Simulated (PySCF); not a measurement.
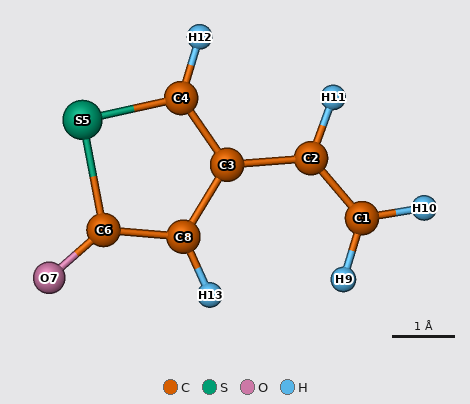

Fig. 1: The input geometry (ball-and-stick view, seen at a tilt; atoms are numbered from 1 in the order of the input). Bond lengths as drawn: C–C 1.29 to 1.40 Å, C–H 1.04 to 1.05 Å, C–O 1.19 Å and C–S 1.68 to 1.83 Å.

C$_{6}$H$_{5}$OS (charge −1): NMR shielding calculation

C$_{6}$H$_{5}$OS, charge −1, SMILES C=Cc1csc([O-])c1, computed with GIAO BP86/pcSseg-1 NMR shielding, non-relativistic, gas phase (PySCF 2.14.0).

Some settings of this run were made unusual or wrong on purpose. The geometry comes from this level: GFN2-xTB, altered. Figures and captions count atoms from 1; the log counts them from 0 in places.

Input file
```
{"job": {"kind": "nmr", "xc": "BP86", "basis": "pcSseg-1", "pop": false, "scf": {"max_cycle": 77}}, "charge": -1, "multiplicity": 1}
C      2.043084    -0.822029     0.351668
C      1.377494     0.164673    -0.152932
C     -0.013318     0.313502    -0.170403
C     -0.577981     1.380308    -0.725029
S     -2.251258     1.355922    -0.636645
C     -2.216423    -0.248601     0.234888
O     -3.238431    -0.763640     0.561700
C     -0.928625    -0.571322     0.351922
H      1.567510    -1.629501     0.811999
H      3.089658    -0.856995     0.321922
H      1.909296     0.954999    -0.606054
H     -0.104112     2.187292    -1.185259
H     -0.661149    -1.464134     0.825029
```

The first line tells a small driver script what to run in PySCF; the rest is the geometry in Å.

Launch command:
```bash
OMP_NUM_THREADS=1 python <driver script> task.json out
```

Output
```
final grid: 117064 points
cycle   1  E = -704.7815877079  dE =  1.747e+00  |g| = 1.085e+00  |ddm| = 4.027e+00
cycle   2  E = -702.4779410346  dE =  2.304e+00  |g| = 2.935e+00  |ddm| = 7.525e+00
cycle   3  E = -704.8586021422  dE = -2.381e+00  |g| = 8.179e-01  |ddm| = 7.267e+00
cycle   4  E = -705.0286121090  dE = -1.700e-01  |g| = 3.061e-01  |ddm| = 1.488e+00
cycle   5  E = -705.0362612117  dE = -7.649e-03  |g| = 2.517e-01  |ddm| = 6.074e-01
cycle   6  E = -705.0515304915  dE = -1.527e-02  |g| = 7.374e-02  |ddm| = 3.148e-01
cycle   7  E = -705.0529106874  dE = -1.380e-03  |g| = 3.706e-02  |ddm| = 1.452e-01
cycle   8  E = -705.0532960972  dE = -3.854e-04  |g| = 9.793e-03  |ddm| = 5.937e-02
cycle   9  E = -705.0533185047  dE = -2.241e-05  |g| = 3.763e-03  |ddm| = 1.328e-02
cycle  10  E = -705.0533215378  dE = -3.033e-06  |g| = 1.281e-03  |ddm| = 5.671e-03
cycle  11  E = -705.0533219551  dE = -4.173e-07  |g| = 4.851e-04  |ddm| = 2.647e-03
cycle  12  E = -705.0533220140  dE = -5.886e-08  |g| = 9.312e-05  |ddm| = 6.106e-04
cycle  13  E = -705.0533220157  dE = -1.726e-09  |g| = 4.712e-05  |ddm| = 1.640e-04
cycle  14  E = -705.0533220162  dE = -4.657e-10  |g| = 1.354e-05  |ddm| = 5.465e-05
converged SCF energy = -705.0533220162

GIAO shielding tensors (ppm)
atom      isotropic    diamagn.    paramagn.     s11        s22        s33       span
  0 C       94.244     255.441    -161.197      6.835    110.065    165.832    158.997
  1 C       50.117     249.710    -199.593    -58.024     62.852    145.524    203.548
  2 C       51.623     252.664    -201.041    -16.032     21.347    149.554    165.587
  3 C       84.452     253.442    -168.990     14.902    107.013    131.441    116.539
  4 S      331.384    1056.941    -725.557    123.552    405.626    464.976    341.424
  5 C       10.639     249.092    -238.453    -48.454     15.864     64.507    112.962
  6 O       20.961     395.956    -374.995   -185.884      8.310    240.456    426.340
  7 C      113.345     249.593    -136.248     71.571    121.412    147.051     75.480
  8 H       28.086      34.856      -6.770     25.186     26.642     32.430      7.244
  9 H       28.507      30.512      -2.006     26.946     27.043     31.530      4.585
 10 H       26.661      32.981      -6.320     24.433     25.177     30.373      5.939
 11 H       27.695      34.275      -6.579     24.962     28.284     29.840      4.878
 12 H       28.125      35.224      -7.099     25.094     28.754     30.527      5.434
```

Outcome

- outcome: converged
- total energy: −705.053322 hartree
- HOMO: 0.62 eV
- LUMO: 2.92 eV
- isotropic shielding, C: 10.6 to 113.3 ppm
- isotropic shielding, S: 331.4 ppm
- isotropic shielding, O: 21.0 ppm
- isotropic shielding, H: 26.7 to 28.5 ppm
- hardware: 1 CPU thread, shared host
- wall time: 43 s
- peak memory: 0.64 GiB

Some settings of this run were drawn to be unusual or wrong. It converged; results that depend on the unusual settings are not reference values. The highest filled orbital lies above zero: either the extra electron isn't bound at this level, or the self-interaction error of the functional lifts the level.

Hardware: one thread of Arm Neoverse N1. The machine was shared with other jobs.
